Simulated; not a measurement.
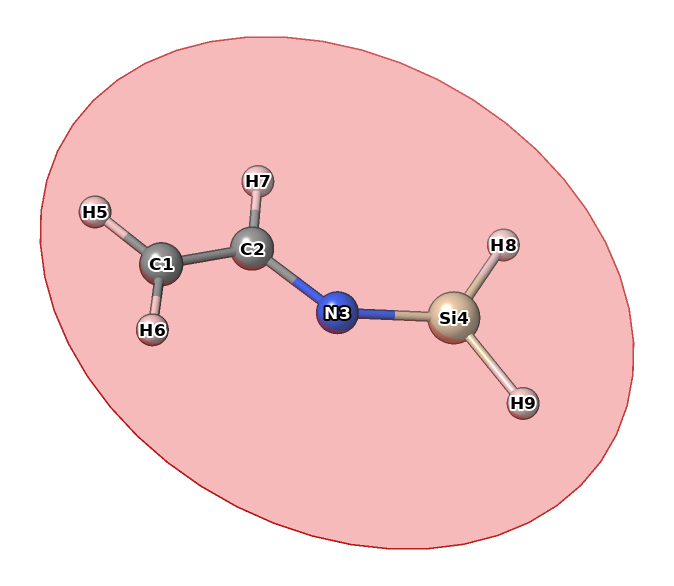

A disc through the centre of mass is drawn in. Atoms fade into the background with distance from the viewer. The computed structure is the end point of a PBE0-D4/def2-TZVP optimisation. No frequency run is at hand to confirm it as a minimum.

### Is the plane of the disc a mirror plane of the structure?

Yes. The reflection leaves C1, C2, N3, Si4, H5, H6, H7, H8, H9 in place. The point group is Cs.

Run time: the PBE0-D4/def2-TZVP run behind this (9 atoms in its input) took 29 s (wall time) on 2 threads of Arm Neoverse V1. The host was shared with other jobs. The program was a development build.
